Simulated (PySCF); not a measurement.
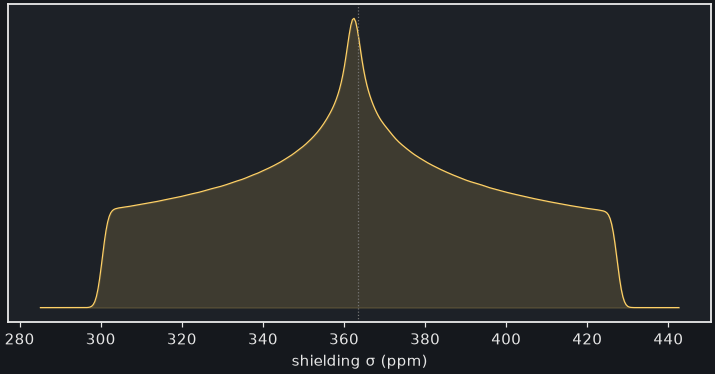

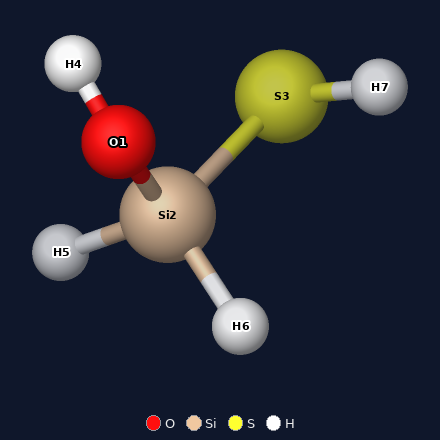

Static powder pattern (²⁹Si) from GIAO shielding tensors of SiH₄SO, SMILES O[SiH2]S, PBE0/pcSseg-1 (IEF-PCM methanol) in PySCF, at a PBE0-D3(BJ)/def2-SVP geometry (no frequency check); absolute shielding, one fixed geometry of the isolated molecule without any motion, no dipolar terms. The dotted line is the isotropic value; skew is 3(σiso − σ22)/span.

Question: The pattern belongs to Si2. Give the principal values, span and skew.

Answer: Si2: σ11, σ22, σ33 = 300, 362, 427 ppm, isotropic 363, span 127 ppm, skew 0.02.

The PBE0/pcSseg-1 NMR shielding run behind this (7 atoms in its input) took 5.3 s on one thread of Arm Neoverse N1, with a peak memory of 0.47 GiB. The host was shared with other jobs.
